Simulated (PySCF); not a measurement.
# F5P, SMILES `FP(F)(F)(F)F`: electronic structure

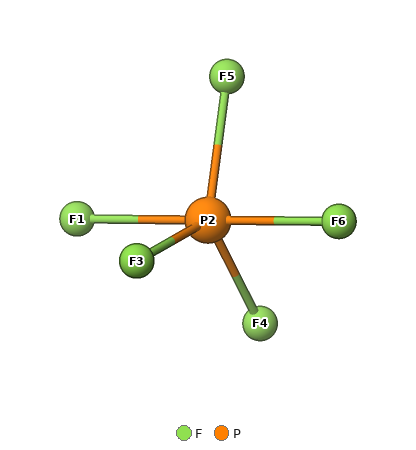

The molecule, with its atoms numbered as below. No frequency check shows the geometry to be a minimum.

Cartesian coordinates (Å):

```
F1      -1.5888    0.0008   -0.0004
P2       0.0000    0.0002   -0.0004
F3       0.0002   -0.4054    1.5055
F4       0.0001   -1.1039   -1.1017
F5      -0.0004    1.5068   -0.4020
F6       1.5889    0.0014   -0.0007
```

## 1. Bonding charge

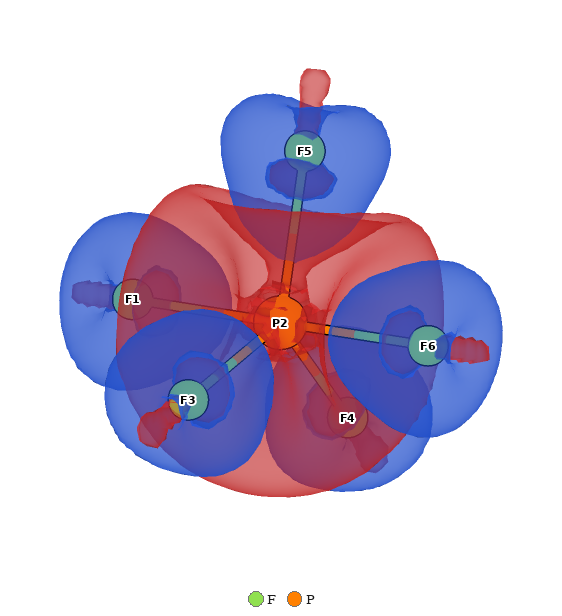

Deformation density (molecule less spherical, spin-averaged free atoms at the same positions), surfaces at ±0.04 e/Å³; blue: gain, red: loss.

Level of theory: ωB97X/def2-TZVP (PySCF), at a geometry from GFN2-xTB.

Q: Describe the bonding that the map shows.

A: P2–F5, P2–F4 and P2–F3: +0.11 e/Å³ at the bond critical point (bond length 1.56 Å, Mayer order 1.2); up to 0.6 Å beside the axis the gain reaches +0.37 e/Å³. P2–F6 and F1–P2: +0.09 e/Å³ at the bond critical point (bond length 1.59 Å, Mayer order 1.1); up to 0.6 Å beside the axis the gain reaches +0.36 e/Å³. In all, 1.3 electrons gather in the regions of gain relative to the promolecule. A small or negative value marks a very polar bond, one between electron-rich atoms, whose free-atom densities already overlap strongly, a long bond to a heavier atom, or a closed-shell contact such as a hydrogen bond.

Q: Where do the Hirshfeld charges lie?

A: The highest Hirshfeld charge is on P2 (+0.63 e), the lowest on F1 and F6 (−0.16 e).

## 2. Bond critical points

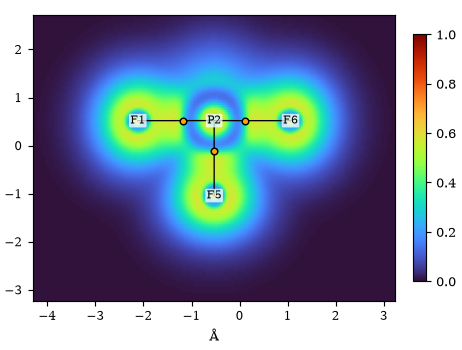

Localised orbital locator (LOL) in the plane of F1, P2, F5 and F6, with bond paths and bond critical points (dots).

Q: What values does LOL take at the bond critical points in this plane?

A: P2–F6 and F1–P2: about 0.34; P2–F5: about 0.34. Values above 0.5 mark slow, localised electrons, as in shared pairs; low values at a critical point mark a polar or closed-shell contact whose critical point lies between the shells.

Q: Where along P2–F6 does the critical point lie?

A: 0.64 Å from P2 and 0.95 Å from F6.

## 3. Local ionisation energy

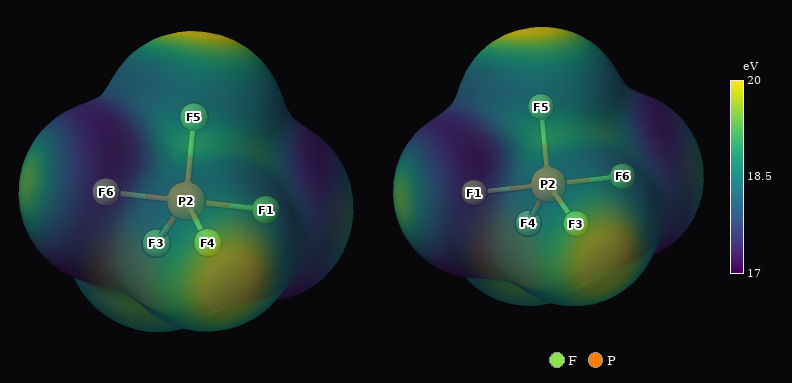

Average local ionisation energy on the surface of electron density 0.001 a.u. (back view left, front view right).

Q: Locate the minima of the map.

A: The lowest value is 17.1 eV, 1.7 Å from F6, and at like points elsewhere. For comparison, the highest occupied orbital lies at −14.7 eV.

## 4. In an electric field

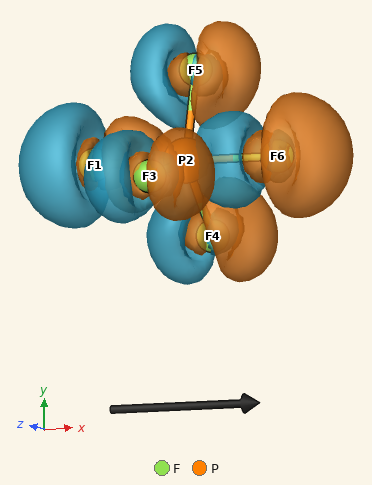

Change of the electron density in a uniform field of 0.21 V/Å along +x (arrow), surfaces at ±0.001 e/Å³ (light blue: gain, orange: loss).

Computed with PySCF, ωB97X/def2-TZVP, geometry: GFN2-xTB. A basis without diffuse functions makes polarisabilities too small.

Q: How large is the response?

A: The induced dipole is 0.24 D (along the field); α along this axis, from the fields in both directions, is 24 bohr³ (3.5 Å³).

Q: Which atoms gain and lose the most charge?

A: Electrons gather most on F1 (Hirshfeld charge changes by −0.008 e) and leave F6 most (+0.008 e); 0.028 electrons are displaced in all.

Of two timed runs behind this (inputs of 6 atoms), the shorter took 10 s of wall time and the longer 24 s, on one thread of Intel Xeon 6975P-C (Granite Rapids). The hosts were shared, so the times are rough.
